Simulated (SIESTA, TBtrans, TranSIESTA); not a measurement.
# Green-function transport: C3 chain between two Sb chains (relaxed at zero bias, lead layers held), part 2 of 4

How does C3 chain between two Sb chains (relaxed at zero bias, lead layers held) carry current as the voltage rises? The current runs along the third cell vector; the first and last atoms are layers of the leads.

SIESTA 5.4.2, TranSIESTA 5.4.2 and TBtrans 5.4.2; PBEsol, numerical atomic orbitals (SZP), PseudoDojo norm-conserving files converted to PSML; Green functions with half-infinite leads (the session's first sound run).

So far. Step 2 (Relaxation with the leads held): The path lists 9 of the run's 10 geometries; the energy of the last one is missing from the table. From the first geometry to the last the energy changes by -0.411 eV. Step 3 (One principal layer of the lead): SIESTA lists orbital radii in bohr. The longest on the lead's atoms, 6.78 bohr, is 3.59 Å, so two such orbitals overlap up to 7.17 Å; the nearest atoms of layers two apart are 11.00 Å apart.

**4. Self-consistent junction, 0 V, case first run**

This step: PBEsol, numerical atomic orbitals (SZP), PseudoDojo norm-conserving files converted to PSML; open system by non-equilibrium Green functions (TranSIESTA 5.4.2).

System of this step: C3 chain between two Sb chains as built, then relaxed. The cell holds 13 atoms: 10 Sb and 3 C. Cell: a = 9.000 Å, b = 9.000 Å, c = 31.260 Å, α = 90.0°, β = 90.0°, γ = 90.0°. Regions: left electrode layer, 3 atoms (3 Sb); scattering region, 7 atoms (4 Sb and 3 C); right electrode layer, 3 atoms (3 Sb). Vacuum lies along a and b. The structure's axis is c.

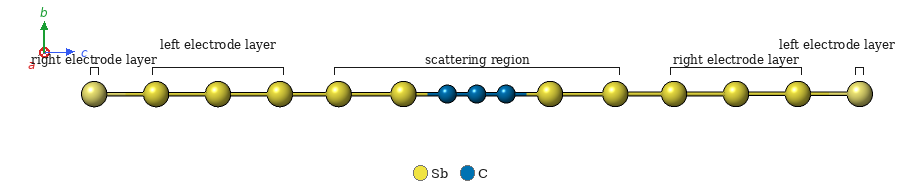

The cell of this step (antimony yellow, carbon blue). Some periodic images of atoms are drawn too.

Now the junction itself. A periodic cycle gives a start, then the density is found from Green functions with open boundaries, summed on a complex contour that starts below the deepest valence shell.

Contents of DEV.fdf:

```
SystemLabel DEV
NumberOfAtoms 13
NumberOfSpecies 2
%block ChemicalSpeciesLabel
  1 51 Sb
  2 6 C
%endblock ChemicalSpeciesLabel
LatticeConstant 1.0 Ang
%block LatticeVectors
  9.000000 0.000000 0.000000
  0.000000 9.000000 0.000000
  0.000000 0.000000 31.260000
%endblock LatticeVectors
AtomicCoordinatesFormat Ang
%block AtomicCoordinatesAndAtomicSpecies
  4.500000 4.500000 1.375000 1
  4.500000 4.500000 4.125000 1
  4.500000 4.500000 6.875000 1
  4.500000 4.500000 9.486083 1
  4.500000 4.500000 12.366490 1
  4.500000 4.500000 14.315277 2
  4.500000 4.500000 15.621592 2
  4.500000 4.500000 16.928646 2
  4.500000 4.500000 18.876703 1
  4.500000 4.500000 21.772519 1
  4.500000 4.500000 24.385000 1
  4.500000 4.500000 27.135000 1
  4.500000 4.500000 29.885000 1
%endblock AtomicCoordinatesAndAtomicSpecies
XC.Functional GGA
XC.Authors PBEsol
PAO.BasisSize SZP
PAO.EnergyShift 0.01 Ry
PAO.SplitNorm 0.15
Mesh.Cutoff 250 Ry
ElectronicTemperature 300 K
Spin non-polarized
MaxSCFIterations 200
SCF.MustConverge true
SCF.DM.Tolerance 0.002
SCF.H.Tolerance 0.03 eV
TS.SCF.DM.Tolerance 0.0001
TS.SCF.H.Tolerance 2.205e-04 Ry
SCF.Mixer.Method Pulay
SCF.Mixer.Weight 0.1
SCF.Mixer.History 10
WriteMullikenPop 1
%block kgrid.MonkhorstPack
  1 0 0 0.0
  0 1 0 0.0
  0 0 5 0.0
%endblock kgrid.MonkhorstPack
%block TS.Elecs
  Left
  Right
%endblock TS.Elecs
%block TS.Elec.Left
  HS ELEC.TSHS
  DM-init bulk
  chemical-potential Left
  semi-inf-direction -A3
  electrode-position 1
  bulk true
  Eta 0.0001 eV
  Out-of-core true
  tbt.Out-of-core false
%endblock TS.Elec.Left
%block TS.Elec.Right
  HS ELEC.TSHS
  DM-init bulk
  chemical-potential Right
  semi-inf-direction +A3
  electrode-position end -1
  bulk true
  Eta 0.0001 eV
  Out-of-core true
  tbt.Out-of-core false
%endblock TS.Elec.Right
%block TS.ChemPots
  Left
  Right
%endblock TS.ChemPots
%block TS.ChemPot.Left
  mu V/2
  contour.eq
    begin
      C-Left
      T-Left
    end
%endblock TS.ChemPot.Left
%block TS.Contour.C-Left
  part circle
  from -50.0 eV + V/2 to -10 kT + V/2
  points 25
  method g-legendre
%endblock TS.Contour.C-Left
%block TS.Contour.T-Left
  part tail
  from prev to inf
  points 10
  method g-fermi
%endblock TS.Contour.T-Left
%block TS.ChemPot.Right
  mu -V/2
  contour.eq
    begin
      C-Right
      T-Right
    end
%endblock TS.ChemPot.Right
%block TS.Contour.C-Right
  part circle
  from -50.0 eV - V/2 to -10 kT - V/2
  points 25
  method g-legendre
%endblock TS.Contour.C-Right
%block TS.Contour.T-Right
  part tail
  from prev to inf
  points 10
  method g-fermi
%endblock TS.Contour.T-Right
TS.Elecs.Neglect.Principal true
TS.Contours.Eq.Pole 2.5 eV
%block TS.Contours.nEq
  neq
%endblock TS.Contours.nEq
%block TS.Contour.nEq.neq
  part line
  from -|V|/2 - 5 kT to |V|/2 + 5 kT
  delta 0.02 eV
  method mid-rule
%endblock TS.Contour.nEq.neq
SaveElectrostaticPotential true
DM.UseSaveDM true
SolutionMethod transiesta
TS.Voltage 0 eV
TS.SCF.dQ.Converge false
TS.Contours.nEq.Eta 0.005 eV
```

Started as:

```bash
OMP_NUM_THREADS=1 mpirun -n 2 siesta DEV.fdf > main.scf0.out
```

The log of the run:

```text
[set-up: chosen lines alone; mixer, timer, moment and ruler lines and repeats of a warning are left out throughout]
                           *  WELCOME TO SIESTA  *
reinit: Reading from file DEV.fdf
reinit: System Label: DEV
Semicore shell(s) with 10 electrons included in the valence for Sb
# WARNING: This information might be incomplete!
siesta: System type = chain
initatomlists: Number of atoms, orbitals, and projectors:     13   167   204
redata: Spin configuration                          = none
redata: Mesh Cutoff                                 =   250.0000 Ry
redata: Max. number of SCF Iter                     =      200
Total number of electrons:   162.000000
siesta: k-grid: Number of k-points = 3
ts: Voltage                                         =    0.0000 Volts
ts: Electronic temperature                          =  300.000000 K
ts: Solution method                                 =    BTD
ts:           >> Electrodes <<
ts: >> Left
ts:   Semi-infinite direction for electrode         = negative wrt. E3
ts:   Chemical shift                                =    0.000000 eV
ts:   Electronic temperature                        =  300.000000 K
ts:   Bulk H, S in electrode region                 =    T
ts: >> Right
ts:   Semi-infinite direction for electrode         = positive wrt. E3
ts:   Chemical shift                                =    0.000000 eV
ts:   Electronic temperature                        =  300.000000 K
ts:   Bulk H, S in electrode region                 =    T
ts:            >> Residual contour <<
ts:    Number of poles                              =   16
ts:          >> Equilibrium contour <<
 Left principal cell is perfect!
 Right principal cell is perfect!
Attempting to read DM, EDM from TSDE file... Failed...
Attempting to read DM from file... Failed...
transiesta: Initialization run using siesta
InitMesh: MESH = 90 x 90 x 300 = 2430000
InitMesh: Mesh cutoff (required, used) =   250.000   254.546 Ry
[...]
iscf     Eharris(eV)        E_KS(eV)     FreeEng(eV)     dDmax    Ef(eV) dHmax(eV)
   scf:    1   -25117.520925   -25138.998492   -25139.010611  1.314759 -3.956656 23.401254
   scf:    2   -25104.875358   -25139.745830   -25139.746865  0.471033 -3.563800 23.128570
   scf:    3   -25152.378886   -25152.772714   -25152.782998  0.258533 -3.969792  4.265025
   scf:    4   -25154.227862   -25153.978200   -25153.988371  0.128658 -4.051088  2.314192
   scf:    5   -25153.753759   -25153.920084   -25153.930411  0.020535 -4.105279  3.374197
   scf:    6   -25153.938066   -25154.075704   -25154.085960  0.051926 -4.457187  1.111020
   scf:    7   -25154.132305   -25154.123732   -25154.134124  0.014784 -4.537813  0.818358
   scf:    8   -25153.954950   -25154.113857   -25154.124609  0.046243 -4.537089  1.321238
   scf:    9   -25154.174211   -25154.161796   -25154.172498  0.021440 -4.569073  0.167737
   scf:   10   -25154.154659   -25154.161609   -25154.172102  0.014689 -4.579236  0.208308
   scf:   11   -25154.162119   -25154.163429   -25154.173993  0.009232 -4.579956  0.206581
   scf:   12   -25154.164242   -25154.164475   -25154.175040  0.004088 -4.579131  0.034780
   scf:   13   -25154.164508   -25154.164510   -25154.175073  0.000709 -4.580451  0.006044
SCF Convergence by DM+H criterion
max |DM_out - DM_in|         :     0.0007089488
max |H_out - H_in|      (eV) :     0.0060443099
SCF cycle converged after 13 iterations
[...]
*  WELCOME TO TRANSIESTA  *
[...]
transiesta: Initializing bulk DM in electrodes.
[...]
transiesta: Charge distribution, target =    162.00000
Total charge                  [Q]  :    162.17836
Device                        [D]  :     70.98648
Left                          [E1] :    44.13194
Left                 / device [C1] :     1.02780
Right                         [E2] :    44.13194
Right                / device [C2] :     1.03214
Other                         [O]  :      0.86806
Excess charge                [dQ]  :  1.78360E-01
ts-q:         D        E1        C1        E2        C2         dQ
ts-q:    71.072    44.132     1.092    44.132     1.095  0.391E+00
[...]
iscf     Eharris(eV)        E_KS(eV)     FreeEng(eV)     dDmax    Ef(eV) dHmax(eV)
ts-scf:    1   -30711.151746   -30708.171069   -30708.171069  0.061997 -4.580451  1.888664
ts-q:    71.046    44.132     1.061    44.132     1.063  0.302E+00
ts-scf:    2   -30706.448919   -30707.385387   -30707.385387  0.043992 -4.580451  1.150592
ts-q:    70.854    44.132     1.042    44.132     1.045  0.722E-01
ts-scf:    3   -30704.572435   -30706.016606   -30706.016606  0.025565 -4.580451  0.716847
ts-q:    70.989    44.132     1.034    44.132     1.037  0.192E+00
ts-scf:    4   -30706.883651   -30706.474874   -30706.474874  0.014497 -4.580451  0.600976
ts-q:    70.981    44.132     1.001    44.132     1.003  0.116E+00
ts-scf:    5   -30704.712717   -30705.596174   -30705.596174  0.014072 -4.580451  0.097240
ts-q:    70.987    44.132     0.999    44.132     1.002  0.119E+00
ts-scf:    6   -30705.582368   -30705.589577   -30705.589577  0.002487 -4.580451  0.061582
ts-q:    70.994    44.132     0.998    44.132     1.000  0.123E+00
ts-scf:    7   -30705.587486   -30705.588892   -30705.588892  0.001903 -4.580451  0.032663
ts-q:    71.000    44.132     0.994    44.132     0.997  0.123E+00
ts-scf:    8   -30705.486367   -30705.537695   -30705.537695  0.002843 -4.580451  0.029170
ts-q:    70.996    44.132     0.997    44.132     0.999  0.124E+00
ts-scf:    9   -30705.633968   -30705.586018   -30705.586018  0.001178 -4.580451  0.030384
ts-q:    71.000    44.132     0.994    44.132     0.996  0.121E+00
ts-scf:   10   -30705.453986   -30705.519944   -30705.519944  0.001284 -4.580451  0.029483
ts-q:    71.001    44.132     0.996    44.132     0.999  0.128E+00
ts-scf:   11   -30705.661430   -30705.591239   -30705.591239  0.000937 -4.580451  0.019969
ts-q:    70.998    44.132     0.996    44.132     0.998  0.124E+00
ts-scf:   12   -30705.529674   -30705.560164   -30705.560164  0.000354 -4.580451  0.002585
ts-q:    70.998    44.132     0.995    44.132     0.998  0.123E+00
ts-scf:   13   -30705.551224   -30705.555664   -30705.555664  0.000057 -4.580451  0.000301
SCF Convergence by DM+H criterion
max |DM_out - DM_in|         :     0.0000565594
max |H_out - H_in|      (eV) :     0.0003012659
     Q(TS) - Q(dev)          :     0.1232998299
SCF cycle converged after 13 iterations
[...]
siesta: E_KS(eV) =           -25156.2936
[...]
Max    1.149088    constrained
[...]
Max    1.149088    constrained
[...]
transiesta: Charge distribution, target =    162.00000
Total charge                  [Q]  :    162.12330
Device                        [D]  :     70.99807
Left                          [E1] :    44.13194
Left                 / device [C1] :     0.99543
Right                         [E2] :    44.13194
Right                / device [C2] :     0.99786
Other                         [O]  :      0.86806
Excess charge                [dQ]  :  1.23300E-01
[...]
siesta: Final energy (eV):
siesta:  Band Struct. =   -3895.921442
siesta:       Kinetic =   14764.965996
siesta:       Hartree =   16848.697054
siesta:         Edftu =       0.000000
siesta:       Eso     =       0.000000
siesta:    Ext. field =       0.000000
siesta:         Exch. =   -5884.227677
siesta:         Corr. =    -390.785865
siesta:     Bulk bias =       0.000000
siesta:   Exch.-corr. =   -6275.013542
siesta:  Ion-electron =  -48434.118087
siesta:       Ion-ion =   -2060.825000
siesta:       Ekinion =       0.000000
siesta: D3 dispersion =       0.000000
siesta:         Total =  -25156.293579
ts:         E-dN  =       0.000000
ts:     Band Stru =   -1662.648586
ts:       Kinetic =    6095.374985
ts:      Ion-elec =  -45313.789160
ts:         Total =  -30705.555664
siesta:         Fermi =      -4.580451
siesta: Atomic forces (eV/Ang):
siesta:      1    0.000000    0.000000   -0.032189
siesta:      2   -0.000000    0.000000   -0.238081
siesta:      3   -0.000000    0.000000   -0.153438
siesta:      4   -0.000000    0.000000    0.186490
siesta:      5   -0.000000    0.000000   -1.047335
siesta:      6    0.000000    0.000000   -1.131764
siesta:      7    0.000000   -0.000000    0.001898
siesta:      8   -0.000000    0.000000    1.149088
siesta:      9    0.000000    0.000000    1.083130
siesta:     10   -0.000000    0.000000   -0.197415
siesta:     11    0.000000    0.000000    0.114220
siesta:     12    0.000000   -0.000000    0.237528
siesta:     13   -0.000000    0.000000    0.031750
siesta: ----------------------------------------
siesta:    Tot   -0.000000    0.000000    0.003883
[...]
WARNING: BASIS_ENTHALPY and BASIS_HARRIS_ENTHALPY files are deprecated. They will be removed in future releases.
[...]
Mulliken Atomic Populations:
Atom #   charge [q] valence [e]  Species
     1    -0.000000   15.000000  Sb
     2     0.002495   14.997505  Sb
     3    -0.066182   15.066182  Sb
     4     0.030913   14.969087  Sb
     5     0.429128   14.570872  Sb
     6    -0.384356    4.384356  C
     7    -0.147334    4.147334  C
     8    -0.384803    4.384803  C
     9     0.429833   14.570167  Sb
    10     0.031908   14.968092  Sb
    11    -0.067379   15.067379  Sb
    12     0.002478   14.997522  Sb
    13    -0.000000   15.000000  Sb
--------------------
 Total    -0.123300
[...]
dhscf: Vacuum level (max, mean) =    0.867966    0.214492 eV
[...]
Job completed
Job completed
```

Wall time 32 s (2 MPI ranks of Arm Neoverse V1, shared host); peak memory 0.65 GiB.

This step gave:

| Property | Result |
| --- | --- |
| orbitals | 167 |
| excess charge of the open region | 0.123 e |

The open region is not held to a fixed charge; it ends 0.12 electron over neutrality, which is much: levels can be shifted. The largest force on an atom between the electrode layers and over 3 Å from them is 1.1 eV/Å.

**5. Transmission at zero bias, case first run**

This step: PBEsol, numerical atomic orbitals (SZP), PseudoDojo norm-conserving files converted to PSML; open system by non-equilibrium Green functions (TBtrans 5.4.2).

With the Hamiltonian fixed, the transmission follows on an energy grid along the real axis; no further self-consistency is needed.

Contents of TBT.fdf:

```
TS.Voltage 0 eV
%block TBT.k
  1 0 0 0.0
  0 1 0 0.0
  0 0 1 0.0
%endblock TBT.k
%block TBT.Contour.line
  from -2.0125 eV to 2.0125 eV
  delta 0.025 eV
  method mid-rule
%endblock TBT.Contour.line
TBT.T.Bulk true
TBT.DOS.Gf true
TBT.T.Eig 3
TBT.Elecs.Eta 0.0001 eV
TBT.DOS.A true
TBT.Current.Orb true
%include DEV.fdf
```

Started as:

```bash
OMP_NUM_THREADS=1 mpirun -n 2 tbtrans TBT.fdf > main.tbt0.out
```

The log of the run:

```text
[set-up: chosen lines alone; mixer, timer, moment and ruler lines and repeats of a warning are left out throughout]
                           *  WELCOME TO TBtrans  *
reinit: Reading from file TBT.fdf
reinit: System Label: DEV
tbt: Number of transport k-points = 1
tbt: Electronic temperature (reference)             =  300.0000 K
tbt: No applied bias
tbt:           >> Electrodes <<
tbt: >> Left
tbt:   Chemical shift                               =    0.000000 eV
tbt:   Electronic temperature                       =  300.000000 K
tbt:   Electrode self-energy imaginary Eta          =  0.1000E-03 eV
tbt: >> Right
tbt:   Chemical shift                               =    0.000000 eV
tbt:   Electronic temperature                       =  300.000000 K
tbt:   Electrode self-energy imaginary Eta          =  0.1000E-03 eV
ts:              >> TBtrans contour <<
 Left principal cell is perfect!
 Right principal cell is perfect!
Region (7): [A]-device
  [ 4 -- 10 ]
  [ 1 -- 3 ]
  [ 4 -- 5 ]
  [ 11 -- 13 ]
  [ 9 -- 10 ]
Region (3): [TRI] device region
tbt: [memory] sum of electrode and sparse: 531.402 kB
tbt: Estimated file size of DEV.TBT.nc: 3.016 MB
[...]
Currents (ensure entire Fermi function window):
Left -> Right, V [V] / I [A]:  0.00000     V /  0.00000     A
Left -> Right, V [V] / P [W]:  0.00000     V /  0.00000     W
```

It took 1.6 s on 2 MPI ranks; peak memory 0.18 GiB.

This step gave:

- transmission at the Fermi level: 2.002
- open channels of the lead: 2.999
- conductance: 1.990 G₀
- thermopower: 0.7355 μV/K

One spin. Transmission against energy, zero at the Fermi level:

| energy (eV) | transmission |
| --- | --- |
| -2.000 | 0.0105 |
| -1.800 | 0.0102 |
| -1.600 | 0.399 |
| -1.475 | 1.26 |
| -1.400 | 1.18 |
| -1.200 | 0.914 |
| -1.000 | 0.796 |
| -0.800 | 0.830 |
| -0.600 | 1.02 |
| -0.400 | 1.38 |
| -0.200 | 1.83 |
| -0.025 | 2.01 |
| 0.000 | 2.00 |
| 0.200 | 1.81 |
| 0.400 | 1.56 |
| 0.600 | 1.43 |
| 0.800 | 1.43 |
| 1.000 | 1.54 |
| 1.200 | 1.71 |
| 1.400 | 1.87 |
| 1.600 | 1.95 |
| 1.650 | 1.96 |
| 1.800 | 1.91 |
| 2.000 | 0.00468 |

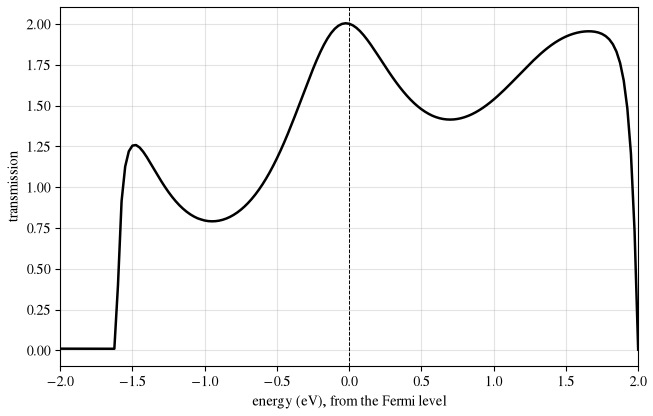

Transmission against energy.

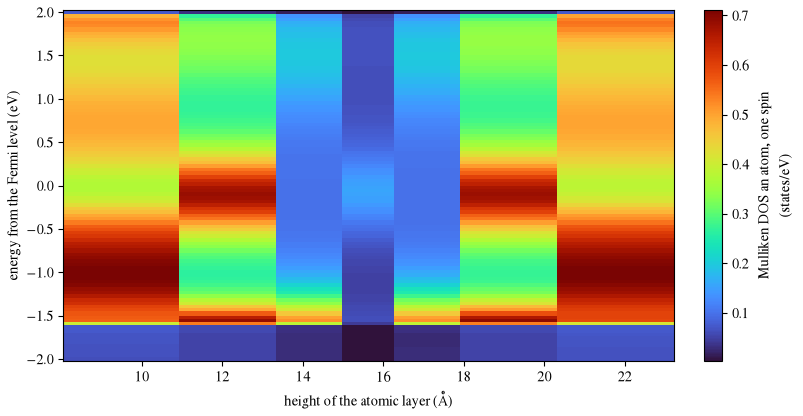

Mulliken DOS an atom, one spin over height of the atomic layer and energy from the Fermi level.

One spin. The open channels of the lead by energy, zero at the Fermi level:

| energy (eV) | open channels of the lead |
| --- | --- |
| -2.0000 | 1.000 |
| -1.7500 | 1.000 |
| -1.5000 | 3.00 |
| -1.2500 | 3.00 |
| -1.0000 | 3.00 |
| -0.7500 | 3.00 |
| -0.5000 | 3.00 |
| -0.2500 | 3.00 |
| 0.0000 | 3.00 |
| 0.2500 | 3.00 |
| 0.5000 | 3.00 |
| 0.7500 | 3.00 |
| 1.0000 | 3.00 |
| 1.2500 | 3.00 |
| 1.5000 | 3.00 |
| 1.7500 | 3.00 |
| 2.0000 | 1.00 |

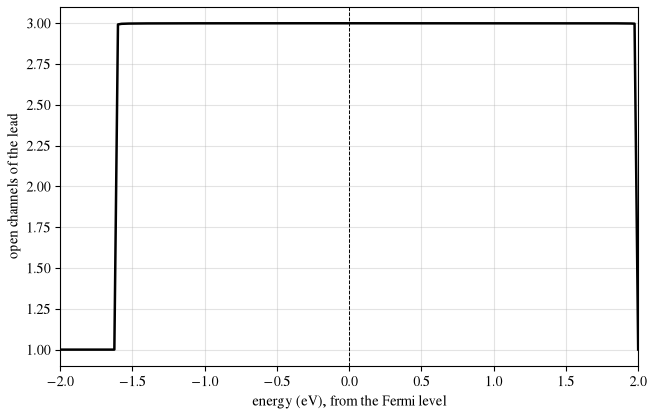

Open channels of the lead against energy.

The density of states, device has structure finer than the step of the table below, so its rows give means over 0.25 eV, whole bins alone (the curve runs from -2 to 2 eV). Peaks (eV: height): -1.650: 1.21, -1.550: 3.63.

One spin; device region. Density of states, device against energy, zero at the Fermi level; means over each step:

| energy (eV) | density of states, device (states/eV) |
| --- | --- |
| -1.75 | 0.391 |
| -1.50 | 3.10 |
| -1.25 | 2.60 |
| -1.00 | 2.34 |
| -0.75 | 2.29 |
| -0.50 | 2.36 |
| -0.25 | 2.49 |
| 0.00 | 2.41 |
| 0.25 | 2.15 |
| 0.50 | 1.96 |
| 0.75 | 1.88 |
| 1.00 | 1.88 |
| 1.25 | 1.92 |
| 1.50 | 1.99 |
| 1.75 | 2.10 |

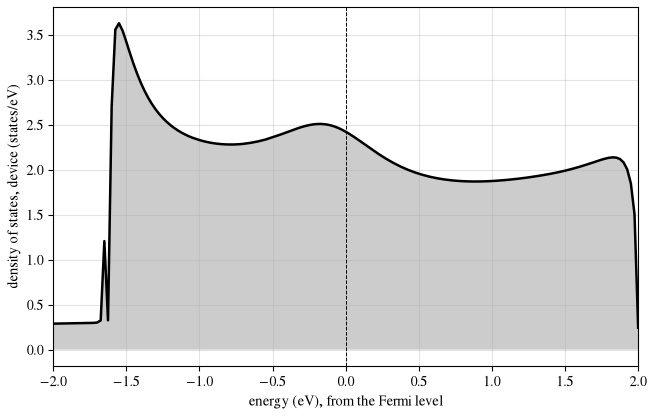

Density of states, device, plotted against energy.

Eigenchannel transmission against energy, zero at the Fermi level:

| energy (eV) | channel 1 | channel 2 | channel 3 |
| --- | --- | --- | --- |
| -2.0000 | 0.0105 | 9.9e-12 | 9.9e-12 |
| -1.7500 | 0.0102 | 4.5e-9 | 4.5e-9 |
| -1.5000 | 0.623 | 0.623 | 0.00973 |
| -1.2500 | 0.481 | 0.481 | 0.00918 |
| -1.0000 | 0.394 | 0.394 | 0.00855 |
| -0.7500 | 0.427 | 0.427 | 0.00788 |
| -0.5000 | 0.585 | 0.585 | 0.00723 |
| -0.2500 | 0.859 | 0.859 | 0.00659 |
| 0.0000 | 0.998 | 0.998 | 0.00604 |
| 0.2500 | 0.867 | 0.867 | 0.00556 |
| 0.5000 | 0.737 | 0.737 | 0.00518 |
| 0.7500 | 0.707 | 0.707 | 0.00488 |
| 1.0000 | 0.766 | 0.766 | 0.00467 |
| 1.2500 | 0.875 | 0.875 | 0.00454 |
| 1.5000 | 0.960 | 0.960 | 0.00449 |
| 1.7500 | 0.968 | 0.968 | 0.00453 |
| 2.0000 | 0.00465 | 1.6e-5 | 1.6e-5 |

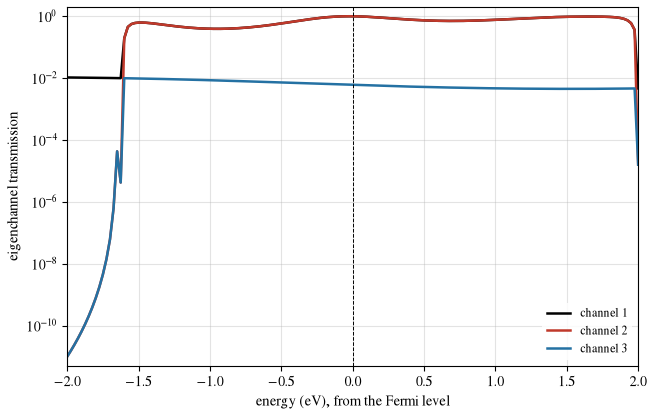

Eigenchannel transmission against energy.

The conductance is 1.99 G0. The largest eigenchannels at the Fermi level pass 1.00 and 1.00. By hand: With G0 = 2e²/h = 77.48 µS, G = 1.99 × 77.48 µS = 154 µS, a resistance of 6.48 kΩ. Mott's formula S = −(π²k²T/3e) d ln T/dE has the factor 7.33 µV/K × eV at 300 K; T(−0.05 eV) = 2.001 and T(+0.05 eV) = 1.977 give a slope of -0.120 per eV and S ≈ 0.876 µV/K, against 0.735 from the full integral.

(Part 2 of 4 ends here.)

[Logs are printed without paths, hosts, clocks, repeated set-up lines and the standing remarks that a program may print on its own settings, such as how far it seeks lower states.]

[Hosts, paths, dates, database ids (printed as entryN), source tags and the programs' standing remarks are cut or masked in the printed files.]

[The hand estimate by Mott's formula is printed only where it lies within 25 % of the full integral.]
